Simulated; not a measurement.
**K (Im-3m): phonon-mediated transition temperature**

Wanted: λ, ω_log and Tc of K (Im-3m). The cell shown first is a relaxed one, from steps not shown here.

Method: DFT PBE, scalar-relativistic, plane waves, PseudoDojo norm-conserving pseudopotentials, in the first sound run; inputs show where later runs differ.

**1. The cell after earlier relaxation steps**

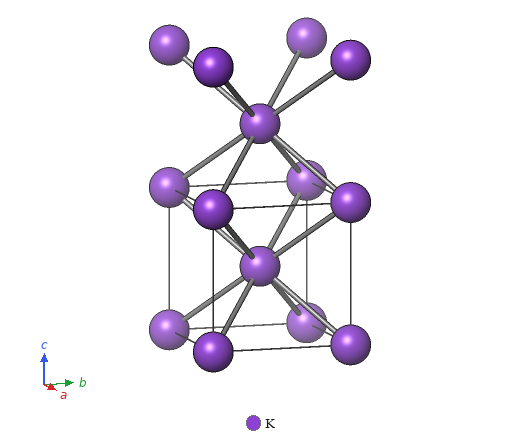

Start, viewed slightly off an axis; potassium purple. 1×1×2 cells are drawn. This picture shows the conventional cell, with its axes. Some periodic images of atoms are drawn too.

Coordinates:

```cif
data_structure
_symmetry_space_group_name_H-M 'Im-3m'
_symmetry_Int_Tables_number 229
_cell_length_a 5.2859
_cell_length_b 5.2859
_cell_length_c 5.2859
_cell_angle_alpha 90.000
_cell_angle_beta 90.000
_cell_angle_gamma 90.000
_cell_volume 147.69
loop_
_atom_site_label
_atom_site_type_symbol
_atom_site_symmetry_multiplicity
_atom_site_Wyckoff_symbol
_atom_site_fract_x
_atom_site_fract_y
_atom_site_fract_z
_atom_site_occupancy
K1 K 2 a 0.00000 0.00000 0.00000 1
```

**2. Electron–phonon run: PseudoDojo files**

The run that gives the couplings also evaluates McMillan's and Allen and Dynes's formulas and, where asked, the Eliashberg equations, over a range of μ*.

input.yaml reads:

```yaml
crystal:
  lattice:
    - [-2.6429320685, 2.6429320685, 2.6429320685]
    - [2.6429320685, -2.6429320685, 2.6429320685]
    - [2.6429320685, 2.6429320685, -2.6429320685]
  atoms:
    - { symbol: K, position: [0.0, 0.0, 0.0] }
kpoints:
  mp_grid: { grid: [12, 12, 12] }
hamiltonian:
  xc: pbe
  pseudopotentials: { kind: nc, accuracy: standard }
scf:
  occupations: { method: methfessel_paxton, width: 0.2 }
output:
  eigenvalues: true
phonons:
  method: dfpt
  qmesh: [4, 4, 4]
  temperatures: { t_max: 1000, t_step: 50 }
  qpath:
    path:
      - [[0.0, 0.0, 0.0], [0.5, -0.5, 0.5], [0.0, 0.0, 0.5], [0.0, 0.0, 0.0], [0.25, 0.25, 0.25], [0.5, -0.5, 0.5]]
      - [[0.25, 0.25, 0.25], [0.0, 0.0, 0.5]]
    npoints: 6
  electrical_resistivity:
    mesh: [16, 16, 16]
    temperatures: [20.0, 50.0, 80.0, 100.0, 150.0, 200.0, 273.0, 300.0, 400.0, 500.0, 600.0, 800.0]
  superconductivity: { mesh: [16, 16, 16], eliashberg_equations: false }
```

The run is started by

```
$ dft run input.yaml --threads 16 --pin off --max-ram 92160MiB --backend cuda --events-out ev --progress --plain --runs-dir out --max-vram 78GiB
```

Numbers of over 12 decimals in the logs are rounded to 6 here.

The log of the run:

```text
Engine: dft, aarch64-unknown-linux-gnu
Pseudopotentials: kind: nc
Pseudopotential: K, nc, valence charge 9, recommended cutoff 1006.821291 eV (normal), K.nc.paw (PseudoDojo's, or run here from an input of PseudoDojo's; its table is named by hamiltonian.pseudopotentials.accuracy)
Functional definition: PBE
  parameter kappa = 0.804
  parameter beta = 0.066725
  exchange = pbe_x(kappa = kappa, mu = beta*pi^2/3)
  correlation = pbe_c(beta = beta)
[...]
Crystal: 1 atoms, lattice volume = 73.844 Å³
Basis set: ecut = 1006.821291 eV, 5425 PW (Γ), exchange–correlation on 96×96×96 points (8 copies of the dense FFT grid, shifted against one another)
Bands: 9, of which v1, the nominal top of the filled ones, is band 5 counted from 1 (4 counted from 0)
Symmetry: 48 space group operations
k-points: 72 of 1728
Non-local potential: K, projectors of the file, l = 0: 2, l = 1: 2, l = 2: 2
Initial density: superposition of atomic densities (chi_scale 0.1, normalization cell)
Initial wavefunctions: pseudopotential atomic-orbital guess
[...]
Functional: x = pbe(κ = 0.804, μ = 0.219515), c = pbe(β = 0.066725)
SCF iter   1: F=—  HF=-817.841800 eV  |F-HF|=—  |Δ(HF+E_count)|=         —  Δρ=3.04e-3  dr2=1.75e-2  ethr=3.10e-3  ⟨swp⟩=8.0  Hψ=7011  notcnv=0
preconditioner: auto → Kerker (q_TF=auto, 1.921 Å⁻¹)  [metal: Δε(μ)=0.066 eV  Ē_g=4.067 eV  σ=0.200 eV  W_gap=0.27  n_scr=12 (ndim 8)  ℏωp=4.3 eV  f_vac=0.000  D(μ)=0.88/eV (n_scr^D=0)]
SCF iter   2: F=—  HF=-817.839201 eV  |F-HF|=—  |Δ(HF+E_count)|=   2.60e-3  S|Δr|=    0.00e0  Δρ=1.91e-3  dr2=8.40e-3  ethr=1.95e-4  ⟨swp⟩=1.3  Hψ=1256  notcnv=0
[...]
SCF iter   8: F=-817.838172 eV  HF=-817.838172 eV  |F-HF|=1.40e-11  |Δ(HF+E_count)|=   1.41e-9  S|Δr|=    0.00e0  Δρ=1.24e-7  dr2=4.98e-12  ethr=1.00e-12  ⟨swp⟩=8.1  Hψ=6157  notcnv=0
SCF 1 converged in 8 iterations: F = -817.838172 eV  dr2 = 4.98e-12
[...]
NSCF: frozen V_eff on 72 k-points, pencils in batches of 32, up to order 36
[...]
NSCF: frozen V_eff on 72 k-points
[...]
DFPT response loops at q = (0, 0, 0) (fractional): preconditioner auto → Kerker (q_TF=auto, 1.921 Å⁻¹) (partly filled bands, converged f_vac=0.000); β = 1.00, the filter's whole step (`scf.mixing.beta` (0.50) is not read by the response loops under this deck's `scf.mixing.preconditioner`; to damp them name `kerker` or `kerker_dos`, under which they read `scf.mixing.beta`, and type it under 1.00, their step now; both keys bind the ground state too); Anderson in place of MSR1; while a model of the screening serves, it and β = 1 on shorter waves in the place of filter and β
[...]
NSCF: frozen V_eff on 72 k-points
[...]
DFPT response loops at q = (0, 0, 0.25) (fractional): mixed as the last ones told, above
[...]
DFPT response loops at q = (0, 0, -0.5) (fractional): mixed as the last ones told, above
[...]
DFPT response loops at q = (0, 0.25, 0.25) (fractional): mixed as the last ones told, above
[...]
DFPT response loops at q = (0.25, 0.25, 0.25) (fractional): mixed as the last ones told, above
[...]
DFPT response loops at q = (0.25, 0.25, -0.25) (fractional): mixed as the last ones told, above
[...]
DFPT response loops at q = (0.25, -0.5, -0.5) (fractional): mixed as the last ones told, above
[...]
DFPT response loops at q = (-0.5, -0.5, -0.5) (fractional): mixed as the last ones told, above
[...]
SCF iter   1: F=—  HF=-817.841800 eV  |F-HF|=—  |Δ(HF+E_count)|=         —  Δρ=3.04e-3  dr2=1.75e-2  ethr=3.10e-3  ⟨swp⟩=8.0  Hψ=7011  notcnv=0
SCF iter   2: F=—  HF=-817.839201 eV  |F-HF|=—  |Δ(HF+E_count)|=   2.60e-3  S|Δr|=    0.00e0  Δρ=1.91e-3  dr2=8.40e-3  ethr=1.95e-4  ⟨swp⟩=1.3  Hψ=1256  notcnv=0
SCF iter   3: F=—  HF=-817.838052 eV  |F-HF|=—  |Δ(HF+E_count)|=   1.15e-3  S|Δr|=    0.00e0  Δρ=7.09e-4  dr2=6.15e-4  ethr=9.34e-5  ⟨swp⟩=2.4  Hψ=939  notcnv=0
SCF iter   4: F=—  HF=-817.838113 eV  |F-HF|=—  |Δ(HF+E_count)|=   6.13e-5  S|Δr|=    0.00e0  Δρ=1.53e-4  dr2=6.66e-6  ethr=6.83e-6  ⟨swp⟩=1.8  Hψ=910  notcnv=0
SCF iter   5: F=—  HF=-817.838152 eV  |F-HF|=—  |Δ(HF+E_count)|=   3.89e-5  S|Δr|=    0.00e0  Δρ=2.55e-5  dr2=6.14e-7  ethr=7.40e-8  ⟨swp⟩=2.2  Hψ=985  notcnv=0
[...]
SCF 2 converged in 8 iterations: F = -817.838172 eV  dr2 = 4.98e-12
[...]
SCF converged after 8 iterations
[...]
mean free path at 50 K (of a tensor a third of its trace): 244 nm by what each carries, 237 by the Fermi surface alone
  Hall coefficient in a weak field at 50 K (a third of the trace): -4.574e-10 m³/C (as a tensor it moves by 2.4 % between the two finest meshes); by each state's relaxation time: -4.666e-10 m³/C; by a constant relaxation time: -4.569e-10 m³/C
  mean free path at 80 K (of a tensor a third of its trace): 133 nm by what each carries, 130 by the Fermi surface alone
  Hall coefficient in a weak field at 80 K (a third of the trace): -4.550e-10 m³/C (as a tensor it moves by 2.5 % between the two finest meshes); by each state's relaxation time: -4.590e-10 m³/C; by a constant relaxation time: -4.567e-10 m³/C
  mean free path at 100 K (of a tensor a third of its trace): 103 nm by what each carries, 101 by the Fermi surface alone
  Hall coefficient in a weak field at 100 K (a third of the trace): -4.545e-10 m³/C (as a tensor it moves by 2.5 % between the two finest meshes); by each state's relaxation time: -4.577e-10 m³/C; by a constant relaxation time: -4.566e-10 m³/C
  mean free path at 150 K (of a tensor a third of its trace): 66.3 nm by what each carries, 65.5 by the Fermi surface alone
  Hall coefficient in a weak field at 150 K (a third of the trace): -4.543e-10 m³/C (as a tensor it moves by 2.6 % between the two finest meshes); by each state's relaxation time: -4.570e-10 m³/C; by a constant relaxation time: -4.567e-10 m³/C
  mean free path at 200 K (of a tensor a third of its trace): 49.3 nm by what each carries, 48.7 by the Fermi surface alone
  Hall coefficient in a weak field at 200 K (a third of the trace): -4.546e-10 m³/C (as a tensor it moves by 2.6 % between the two finest meshes); by each state's relaxation time: -4.570e-10 m³/C; by a constant relaxation time: -4.568e-10 m³/C
  mean free path at 273 K (of a tensor a third of its trace): 36.0 nm by what each carries, 35.5 by the Fermi surface alone
  Hall coefficient in a weak field at 273 K (a third of the trace): -4.550e-10 m³/C (as a tensor it moves by 2.7 % between the two finest meshes); by each state's relaxation time: -4.571e-10 m³/C; by a constant relaxation time: -4.569e-10 m³/C
  mean free path at 300 K (of a tensor a third of its trace): 32.7 nm by what each carries, 32.3 by the Fermi surface alone
  Hall coefficient in a weak field at 300 K (a third of the trace): -4.552e-10 m³/C (as a tensor it moves by 2.7 % between the two finest meshes); by each state's relaxation time: -4.571e-10 m³/C; by a constant relaxation time: -4.570e-10 m³/C
  mean free path at 400 K (of a tensor a third of its trace): 24.6 nm by what each carries, 24.2 by the Fermi surface alone
  Hall coefficient in a weak field at 400 K (a third of the trace): -4.560e-10 m³/C (as a tensor it moves by 2.7 % between the two finest meshes); by each state's relaxation time: -4.573e-10 m³/C; by a constant relaxation time: -4.571e-10 m³/C
  mean free path at 500 K (of a tensor a third of its trace): 19.8 nm by what each carries, 19.4 by the Fermi surface alone
  Hall coefficient in a weak field at 500 K (a third of the trace): -4.568e-10 m³/C (as a tensor it moves by 2.8 % between the two finest meshes); by each state's relaxation time: -4.573e-10 m³/C; by a constant relaxation time: -4.571e-10 m³/C
  mean free path at 600 K (of a tensor a third of its trace): 16.6 nm by what each carries, 16.2 by the Fermi surface alone
  Hall coefficient in a weak field at 600 K (a third of the trace): -4.578e-10 m³/C (as a tensor it moves by 2.9 % between the two finest meshes); by each state's relaxation time: -4.574e-10 m³/C; by a constant relaxation time: -4.572e-10 m³/C
  mean free path at 800 K (of a tensor a third of its trace): 12.6 nm by what each carries, 12.3 by the Fermi surface alone
  Hall coefficient in a weak field at 800 K (a third of the trace): -4.598e-10 m³/C (as a tensor it moves by 3.2 % between the two finest meshes); by each state's relaxation time: -4.574e-10 m³/C; by a constant relaxation time: -4.572e-10 m³/C
  the resistivity times a path that all electrons share, by the Fermi surface of the deck's mesh alone (a third of the trace): 2.251e-15 Ω·m²
  not converged in the mesh (λ; λ_tr; the resistivity at 50 K by 4.63 %; the resistivity at 80 K by 5.02 %; the resistivity at 100 K by 5.11 %; the resistivity at 150 K by 5.24 %; the resistivity at 200 K by 5.36 %; the resistivity at 273 K by 5.57 %; the resistivity at 300 K by 5.66 %; the resistivity at 400 K by 6.04 %; the resistivity at 500 K by 6.48 %; the resistivity at 600 K by 6.95 %; the resistivity at 800 K [...]
  vibrations of 64 cells: unjudged by the run; compare a larger repeat
  the changes of the potential over all sites missed a rigid shift's by 0.00 % (the site terms' by 0.00 %)
  at the force constants' own smearing the fine mesh and the k-points of their solves give squared frequencies that differ by 2.7 % of the larger at the most, at (0, 0, 0.25)
--- Superconductivity: potentials and phonons of a 4×4×4 supercell ---
  pairing by harmonic phonons, in the closed forms alone; spin fluctuations are left out, and so is spin–orbit coupling
           mesh         λ    ħω_log (meV)  μ* declared at (meV)
       16×16×16    0.1381           6.040                6.999
          8×8×8    0.1414           6.194                7.070
          4×4×4    0.1506           6.194                7.147
  λ by the species' shares of the modes' patterns: K 0.1381
  transition temperature on the deck's mesh (K), isotropic and anisotropic, restricted to the Fermi surface (FSR) and over the full bandwidth (FBW), and the last with the density of states resolved in a narrower window:
        μ*   McMillan   Allen–Dynes      iso. FSR      iso. FBW    aniso. FSR    aniso. FBW  narrow window
      0.08      0.000         0.000             -             -             -             -              -
      0.10      0.000         0.000             -             -             -             -              -
      0.12      0.000         0.000             -             -             -             -              -
      0.13          -             -             -             -             -             -              -
      0.14          -             -             -             -             -             -              -
      0.16          -             -             -             -             -             -              -
      0.20          -             -             -             -             -             -              -
  not judged without the Eliashberg equations: between neighbouring meshes, the two finest first, λ moves by 2.39 % and 6.47 %
  vibrations of 64 cells: unjudged by the run; compare a larger repeat
  the changes of the potential over all sites missed a rigid shift's by 0.00 % (the site terms' by 0.00 %)
  at the force constants' own smearing the fine mesh and the k-points of their solves give squared frequencies that differ by 2.7 % of the larger at the most, at (0, 0, 0.25)
```

It took 44 s on 1 × NVIDIA GB200 with 16 threads of Arm Neoverse V2, shared host; peak memory 5.8 GiB; 6.1 min of CPU time.

The column dr2 measures how far the density is from self-consistency, as an energy; F and HF (Harris–Foulkes) agree once it is small.

Numbers from this step:

```
volume per atom                                         : 73.84 Å³/atom
metallic on mesh                                        : yes
gap on the k-mesh                                       : 0 eV
zero point energy                                       : 0.009284 eV/cell
share of imaginary modes                                : 0
highest frequency on the path or at a solved wavevector : 76.3 cm⁻¹
Debye temperature (second moment)                       : 98 K
resistivity at 300 K                                    : 6.975 μΩ cm
coupling constant λ                                     : 0.1381
density of states at the Fermi level                    : 0.3893 states/eV a spin and cell
log mean phonon energy ħω_log                           : 6.04 meV
transport coupling constant λ_tr                        : 0.1018, 0.1018, 0.1018 (xx, yy, zz)
Drude plasma energy                                     : 4.144, 4.144, 4.144 eV (xx, yy, zz)
resistivity times mean free path                        : 22.51, 22.51, 22.51 × 10⁻¹⁶ Ω m² (xx, yy, zz)
second-moment phonon energy ħω₂                         : 6.999 meV
coupling λ by branch                                    : 0.0359, 0.0184, 0.0837 (branches by rank of frequency)
```

An empty cell: under 1 mK by a formula, or no transition down to the floor of the Eliashberg search. Transition temperatures:

```
  μ*  McMillan Tc (K)  Allen–Dynes Tc (K)
0.08                -                   -
 0.1                -                   -
0.12                -                   -
0.13                -                   -
0.14                -                   -
0.16                -                   -
 0.2                -                   -
```

**3. Electron–phonon run: finite displacements**

Finite displacements in a supercell are the other road to force constants and couplings; here with the base functional.

This step: DFT PBE, scalar-relativistic, plane waves, PAW; PAW set soft_1.

Changes to input.yaml since step 2:

```diff
@@ -11,3 +11,3 @@
   xc: pbe
-  pseudopotentials: { kind: nc, accuracy: standard }
+  pseudopotentials: { kind: paw, paw: { folder: soft_1 } }
 scf:
@@ -17,4 +17,4 @@
 phonons:
-  method: dfpt
-  qmesh: [4, 4, 4]
+  method: fd
+  supercell: [4, 4, 4]
   temperatures: { t_max: 1000, t_step: 50 }
```

The log of the run:

```text
[...]
Crystal: 64 atoms, lattice volume = 4726.046 Å³
Basis set: ecut = 420 eV, 92295 PW (Γ), exchange–correlation on 250×250×250 points (8 copies of the dense FFT grid, shifted against one another)
Bands: 576, of which v1, the nominal top of the filled ones, is band 288 counted from 1 (287 counted from 0)
Symmetry: 3072 space group operations
k-points: 4 of 27
[...]
SCF iter   1: F=—  HF=-98418.201443 eV  |F-HF|=—  |Δ(HF+E_count)|=         —  Δρ=1.26e-8  dr2=6.12e-12  ethr=1.00e-12  ⟨swp⟩=3.0  Hψ=5092  notcnv=0
[...]
SCF iter   2: F=-98418.201443 eV  HF=-98418.201443 eV  |F-HF|=2.91e-11  |Δ(HF+E_count)|=  2.91e-11  S|Δr|=    0.00e0  Δρ=7.43e-9  dr2=2.13e-12  ethr=1.00e-12  ⟨swp⟩=2.0  Hψ=3490  notcnv=0
SCF 1 converged in 2 iterations: F = -98418.201443 eV  dr2 = 2.13e-12
[...]
Symmetry: 8 space group operations
k-points: 6 of 27 (time reversal used)
[...]
iter 1 solved again at ethr=1.28e-10 eV; its pass at ethr=3.10e-3 eV (dr2=7.37e-7 eV) is discarded
[...]
SCF iter   7: F=-98418.201442 eV  HF=-98418.201442 eV  |F-HF|=2.91e-11  |Δ(HF+E_count)|=  1.46e-11  S|Δr|=    0.00e0  Δρ=3.70e-9  dr2=1.71e-12  ethr=1.00e-12  ⟨swp⟩=4.0  Hψ=8409  notcnv=0
SCF 2 converged in 7 iterations: F = -98418.201442 eV  dr2 = 1.71e-12
[...]
Crystal: 1 atoms, lattice volume = 73.844 Å³
Basis set: ecut = 420 eV, 1481 PW (Γ), exchange–correlation on 64×64×64 points (8 copies of the dense FFT grid, shifted against one another)
Bands: 9, of which v1, the nominal top of the filled ones, is band 5 counted from 1 (4 counted from 0)
[...]
SCF iter   1: F=—  HF=-1537.788818 eV  |F-HF|=—  |Δ(HF+E_count)|=         —  Δρ=3.25e-3  dr2=1.87e-2  ethr=3.10e-3  ⟨swp⟩=4.8  Hψ=4525  notcnv=0
[...]
SCF iter   7: F=—  HF=-1537.784398 eV  |F-HF|=—  |Δ(HF+E_count)|=   4.87e-8  S|Δr|=    0.00e0  Δρ=6.66e-7  dr2=3.18e-10  ethr=2.29e-10  ⟨swp⟩=2.2  Hψ=800  notcnv=0
[...]
SCF 3 converged in 8 iterations: F = -1537.784398 eV  dr2 = 6.01e-12
[...]
SCF converged after 2 iterations
[...]
vibrations of 64 cells: unjudged by the run; compare a larger repeat
[...]
--- Superconductivity: potentials and phonons of a 4×4×4 supercell ---
[...]
mesh         λ    ħω_log (meV)  μ* declared at (meV)
       16×16×16    0.1381           6.038                6.998
          8×8×8    0.1419           6.192                7.068
          4×4×4    0.1517           6.175                7.138
  λ by the species' shares of the modes' patterns: K 0.1381
[...]
0.08      0.000         0.000             -             -             -             -              -
      0.10      0.000         0.000             -             -             -             -              -
      0.12      0.000         0.000             -             -             -             -              -
      0.13          -             -             -             -             -             -              -
      0.14          -             -             -             -             -             -              -
      0.16          -             -             -             -             -             -              -
      0.20          -             -             -             -             -             -              -
[...]
vibrations of 64 cells: unjudged by the run; compare a larger repeat
[...]
```

It took 27 s on 1 × NVIDIA GB200 with 16 threads; peak memory 6.3 GiB.

Numbers from this step:

```yaml
zero_point_energy: 0.009286 eV/cell
debye_temperature_second_moment: 99 K
resistivity_at_300_k: 6.987 μΩ cm
log_mean_phonon_energy_omega_log: 6.038 meV
transport_coupling_constant_lambda_tr: 0.102, 0.102, 0.102 (xx, yy, zz)
second_moment_phonon_energy_omega: 6.998 meV
coupling_lambda_by_branch: 0.036, 0.0184, 0.0837 (branches by rank of frequency)
```

An empty cell: under 1 mK by a formula, or no transition down to the floor of the Eliashberg search. Transition temperatures:

```
  μ*  McMillan Tc (K)  Allen–Dynes Tc (K)
0.08                -                   -
 0.1                -                   -
0.12                -                   -
0.13                -                   -
0.14                -                   -
0.16                -                   -
 0.2                -                   -
```

(Part 1 of 2 ends here.)

[Logs are printed without paths, hosts, clocks, repeated set-up lines and the standing remarks that a program may print on its own settings, such as how far it seeks lower states.]

[Hosts, paths, dates, database ids (printed as entryN), source tags and the programs' standing remarks are cut or masked in the printed files.]
